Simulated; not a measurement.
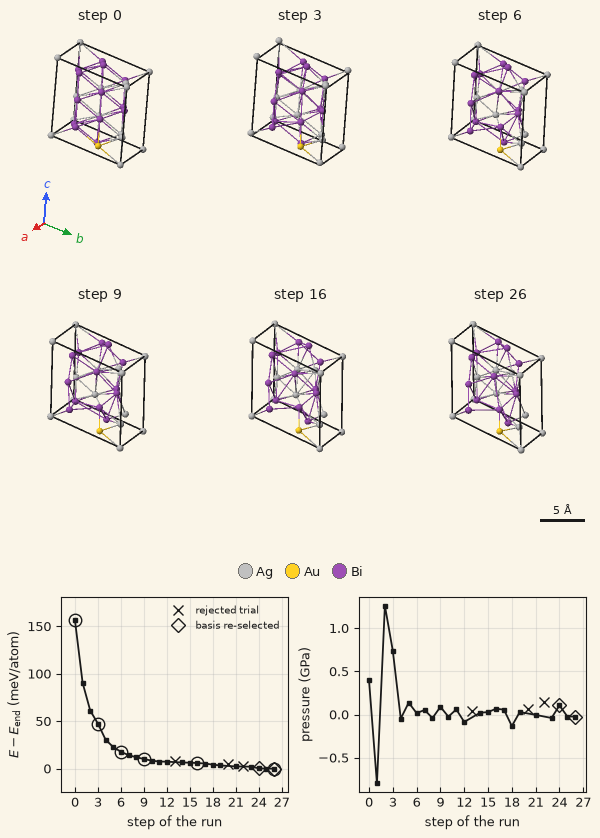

Frames of a relaxation of solid Ag$_{7}$Bi$_{12}$Au (a generated structure, set up in P1) (coarse preliminary run), marked on the history of the run. A ball-and-stick model of the cell of the calculation, seen slightly off an axis.

Case: elements placed on the fcc lattice at random.

Method: DFT PBE, scalar-relativistic, plane waves, PAW. Set-up: plane-wave cutoff 420 eV; k-point mesh 2 × 2 × 2; occupations gaussian; smearing width 0.1 eV; mesh shifted by (0.5, 0.5, 0.5); no spin polarisation; cell and atoms relaxed; force threshold 0.04 eV/Å; at most 50 steps.

Q: Describe the path.

A: The largest move relative to the cell is that of a Bi atom, 1.35 Å roughly along [0 2 1]. Largest moves by element: Bi 1.35 Å, Ag 0.96 Å, Au 0.38 Å. The drawn cell changes as follows: a 8.902 → 10.053 Å (+12.9 %), b 8.902 → 9.094 Å (+2.2 %), c 8.902 → 8.630 Å (−3.1 %), α 106.6° → 113.1°, β 106.6° → 108.9°, γ 115.4° → 113.5°; the volume changes by +1.6 %. Among the contacts that change: Bi–Bi 5.852 → 3.386 Å, Ag–Ag 4.792 → 2.959 Å, Ag–Ag 3.371 → 5.181 Å, Ag–Bi 4.740 → 3.193 Å. Bond angles that change, for instance: Ag–Bi–Ag 59.9° → 114.5°, Ag–Bi–Bi 120.6° → 172.9°, Ag–Bi–Bi 178.6° → 133.9°. The space group stays P1 (No. 1). After 21 accepted moves (26 points after the start) the energy has fallen by 156 meV per atom. The largest force component goes from 1.1 to 0.039 eV/Å. Pressure: 0.40 GPa at the start and −0.02 GPa at the end. The line search rejected the trial steps at points 13, 20, 22 of the run, counted from 0. The SCF was repeated twice at an unchanged geometry on a basis and grid sized afresh for the cell, which shifted the energy by 1.7 meV per atom at most. The run took 8.5 min on 4 threads of Arm Neoverse V2, with other jobs on the host, peak memory 2.3 GiB. Energy changes below include the shifts from bases selected anew. From step 0 to 3: Bi atoms move most (0.48 Å), volume −0.5 %, energy −109 meV per atom. From step 3 to 6: an Ag atom moves most (0.57 Å), volume +1.9 %, energy −29.7 meV per atom. From step 6 to 9: a Bi atom moves most (0.45 Å), energy −7.6 meV per atom. From step 9 to 16: a Bi atom moves most (0.46 Å), volume +0.2 %, energy −4.2 meV per atom. From step 16 to 26: Ag and Bi atoms move most (0.33 Å), volume +0.1 %, energy −5.9 meV per atom.

| step | E − E(0), meV/atom | largest force component, eV/Å | pressure, GPa | volume, Å³/atom | note |
| --- | --- | --- | --- | --- | --- |
| 0 | 0.00 | 1.1190 | 0.40 | 26.930 |  |
| 1 | -65.78 | 0.5846 | -0.80 | 27.136 |  |
| 2 | -95.19 | 0.3132 | 1.26 | 26.315 |  |
| 3 | -108.74 | 0.4318 | 0.74 | 26.789 |  |
| 4 | -125.66 | 0.1926 | -0.05 | 27.160 |  |
| 5 | -133.50 | 0.1810 | 0.14 | 27.192 |  |
| 6 | -138.46 | 0.1474 | 0.02 | 27.292 |  |
| 7 | -142.00 | 0.1082 | 0.05 | 27.298 |  |
| 8 | -144.19 | 0.1777 | -0.04 | 27.353 |  |
| 9 | -146.07 | 0.0999 | 0.09 | 27.274 |  |
| 10 | -147.76 | 0.1089 | -0.02 | 27.338 |  |
| 11 | -148.75 | 0.0753 | 0.06 | 27.327 |  |
| 12 | -148.89 | 0.0771 | -0.09 | 27.344 |  |
| 13 | -148.20 | 0.1744 | 0.05 | 27.312 | rejected |
| 14 | -149.72 | 0.0344 | 0.02 | 27.316 |  |
| 15 | -149.97 | 0.0319 | 0.03 | 27.327 |  |
| 16 | -150.30 | 0.0488 | 0.07 | 27.324 |  |
| 17 | -150.84 | 0.0904 | 0.06 | 27.344 |  |
| 18 | -152.03 | 0.0732 | -0.13 | 27.387 |  |
| 19 | -152.88 | 0.0914 | 0.03 | 27.298 |  |
| 20 | -151.72 | 0.1015 | 0.06 | 27.256 | rejected |
| 21 | -153.87 | 0.0503 | 0.00 | 27.281 |  |
| 22 | -153.21 | 0.1365 | 0.14 | 27.175 | rejected |
| 23 | -154.16 | 0.0330 | -0.04 | 27.285 |  |
| 24 | -155.89 | 0.0327 | 0.11 | 27.285 | same geometry, new basis |
| 25 | -156.19 | 0.0392 | -0.02 | 27.357 |  |
| 26 | -156.21 | 0.0392 | -0.02 | 27.357 | same geometry, new basis |
